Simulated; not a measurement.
# Into the molecule: oligoyne with one unit, thiolate ends, between Pd electrodes

The density of states of oligoyne with one unit, thiolate ends, between Pd electrodes, layer by layer along the current (PBE). Dotted lines bound the molecule, the dashed one is the Fermi level; the scale's end colour stands for higher values too.

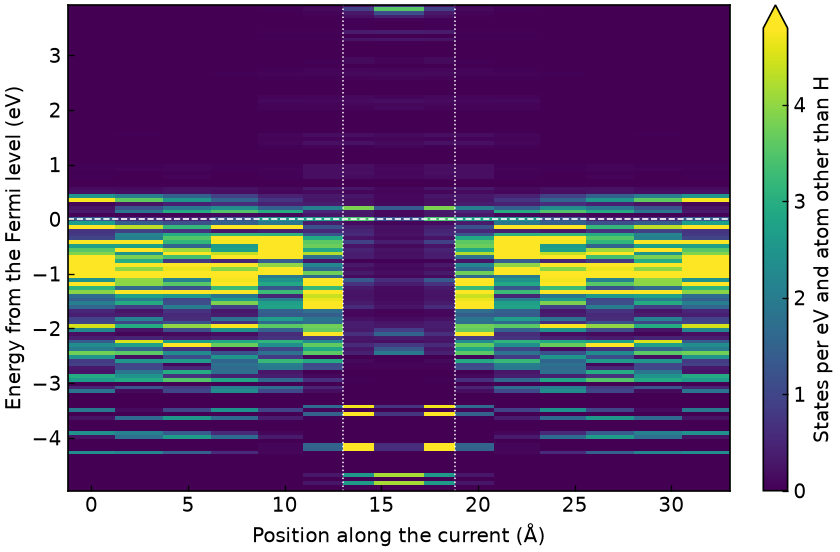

Within 0.15 eV of the Fermi level the electrodes' full layers have 1.00 to 2.5 states per eV and atom. In the molecule's layers it is about 0.91 (S) and about 0.33 (C), counted for each atom other than hydrogen. How many electrons get through, the map alone doesn't tell. Semilocal functionals put a molecule's levels too close to the Fermi level, which as a rule makes such junctions conduct too well.

Unless a measurement is named, the values are calculated.

The run (SCF, transmission and DOS, PBE, spin-polarised, Pd6CS, 16 atoms, k-mesh 1×1×3, cutoff 420 eV) took 1.8 min on 8 threads of Arm Neoverse V2, shared host.
